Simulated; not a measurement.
## Single-point calculation of Ca$_{2}$O$_{3}$

- system: Ca$_{2}$O$_{3}$ (10 atoms in the cell)
- method: DFT, PBE, plane waves, PAW

The structure was made by a generator, so it may or may not be a known phase.

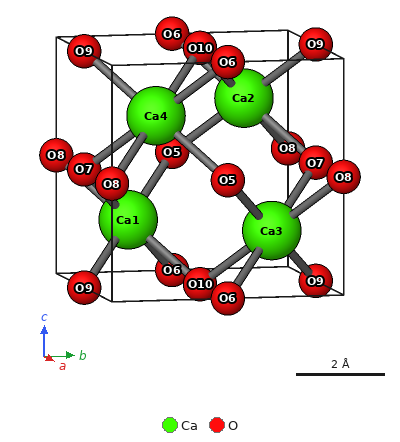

Figure 1. The structure as given in the input (ball-and-stick view of the cell of the calculation, seen slightly off an axis; atoms are numbered from 1 in the order of the input). Near neighbours in the crystal (not all of them lie inside the picture): Ca has 6 O at 2.35 Å; O has 4 Ca at 2.35 Å.

### Input file
```yaml
crystal:
  lattice:
    - [5.4258497025, 0.0, 0.0]
    - [0.0, 5.4258497025, 0.0]
    - [0.0, 0.0, 5.4258497025]
  atoms:
    - { symbol: Ca, position: [0.25, 0.25, 0.25] }
    - { symbol: Ca, position: [0.25, 0.75, 0.75] }
    - { symbol: Ca, position: [0.75, 0.75, 0.25] }
    - { symbol: Ca, position: [0.75, 0.25, 0.75] }
    - { symbol: O, position: [0.0, 0.5, 0.5] }
    - { symbol: O, position: [0.0, 0.5, 0.0] }
    - { symbol: O, position: [0.5, 0.0, 0.5] }
    - { symbol: O, position: [0.0, 0.0, 0.5] }
    - { symbol: O, position: [0.5, 0.0, 0.0] }
    - { symbol: O, position: [0.5, 0.5, 0.0] }
basis:
  ecutwfc: 420
kpoints:
  mp_grid: { grid: [0, 8, 8] }
hamiltonian:
  xc: pbe
scf:
  occupations: { method: gaussian, width: 0.1 }
  max_iter: 75
output:
  forces: true
  eigenvalues: true
  stress: true
```

Run as:
```bash
dft run input.yaml --threads 1 --pin off --max-ram 2048MiB --backend cpu --events-out ev --progress --plain --runs-dir out
```

### The program's output
```
Error: invalid value for `kpoints.mp_grid.grid`: each dimension must be in 1..=255
```

### What the run reported

```tsv
quantity	value
outcome	refused by the program
space group (tolerance 0.01 Å)	Pn-3m (224)
hardware	1 thread of Intel Xeon (Sapphire Rapids), 16 GiB of memory available, shared host
```

This input holds a deliberate fault: a mesh with a zero or a mesh and a spacing (`kpoints.mp_grid.grid`). The program refused the input: “invalid value for `kpoints.mp_grid.grid`: each dimension must be in 1..=255”

Cost: the run behind this (10 atoms in its input) lasted 0.06 s of wall time on one thread of Intel Xeon Platinum 8488C (Sapphire Rapids). The machine was shared, so the time is rough. The program was a development build.
